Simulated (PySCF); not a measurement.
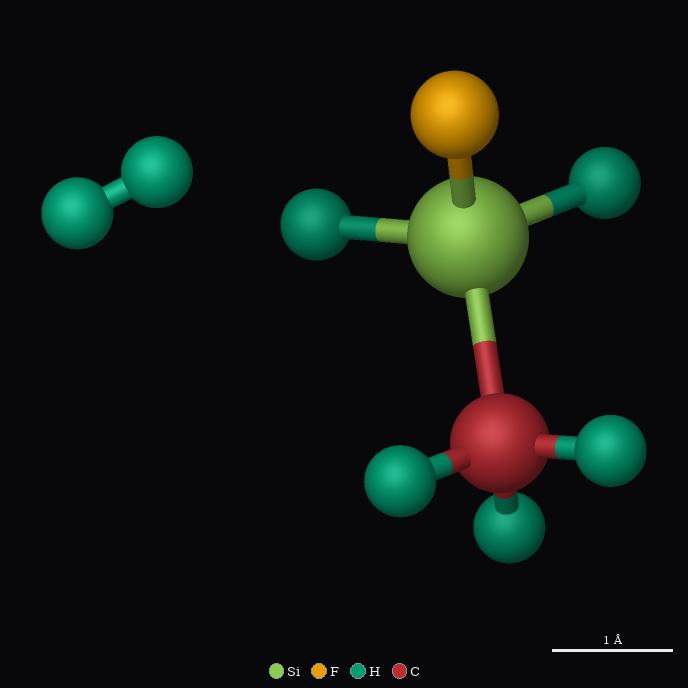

Source: calculation with PySCF.

Ball-and-stick drawing of a structure. Every bond is drawn as one stick, whatever its order.

### Which formula does it have?

CH₇FSi, 10 atoms: 1 carbon, 7 hydrogen, 1 fluorine and 1 silicon. Judged by distances it falls into 2 fragments: CH5FSi, H2.

### What is the point group of this geometry?

C1.

### How many bonds of each kind are drawn?

3 C–H, 2 Si–H, 1 F–Si, 1 C–Si, 1 H–H. Sticks follow a distance rule.

### How many atoms are distinct by symmetry?

10: 1 Si, 1 F, 1 H, 1 H, 1 C, 1 H, 1 H, 1 H, 1 H, 1 H.

Run time: the PBE0-D4/def2-TZVP run behind this (10 atoms in its input) needed 4.4 min on 4 threads of Arm Neoverse V1. The host was shared with other jobs.
